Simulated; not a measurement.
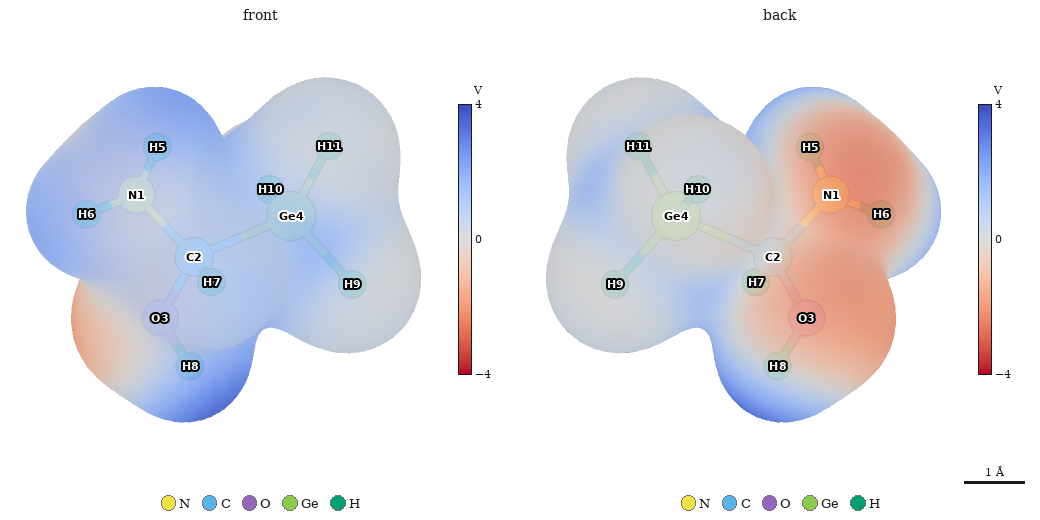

Figure 1: CH7GeNO (SMILES N[CH](O)[GeH3]). The electrostatic potential painted on the density surface at 0.004 e/bohr³, seen from the front and from behind; red is negative and blue positive.

These are results of RKS PBE0-D4/def2-SVP, not measurements.

```yaml
atoms:
  - { symbol: N, position_ang: [-1.1244, 1.0727, 0.2233] }
  - { symbol: C, position_ang: [-0.0183, 0.2187, 0.5446] }
  - { symbol: O, position_ang: [-0.5044, -0.7441, 1.4526] }
  - { symbol: Ge, position_ang: [0.6010, -0.6959, -1.1098] }
  - { symbol: H, position_ang: [-0.8643, 1.7726, -0.4665] }
  - { symbol: H, position_ang: [-1.4504, 1.5586, 1.0587] }
  - { symbol: H, position_ang: [0.8473, 0.7496, 1.0109] }
  - { symbol: H, position_ang: [0.2508, -1.1414, 1.8984] }
  - { symbol: H, position_ang: [1.7844, -1.6144, -0.7334] }
  - { symbol: H, position_ang: [-0.5420, -1.5461, -1.6813] }
  - { symbol: H, position_ang: [1.0857, 0.3125, -2.1768] }
```

Question: Which sites attract a positive test charge, and which a negative one?

Answer: A positive charge is drawn to the negative regions and a negative charge to the positive ones. The most negative region (about −2.3 V) lies over N1, the most positive (about +3.1 V) over H8. N1 is a likely acceptor of a hydrogen bond.

Time and hardware: the PBE0-D4/def2-SVP relaxation behind this (11 atoms in its input) needed 18 s on 2 threads of Intel Xeon 6975P-C (Granite Rapids), with a peak memory of 0.28 GiB. The command was `dft run input.yaml --threads 2 --pin off --max-ram 3072MiB --backend cpu --events-out ev --progress --plain --runs-dir out`. The host was shared, so the time is rough. The program was a development build.
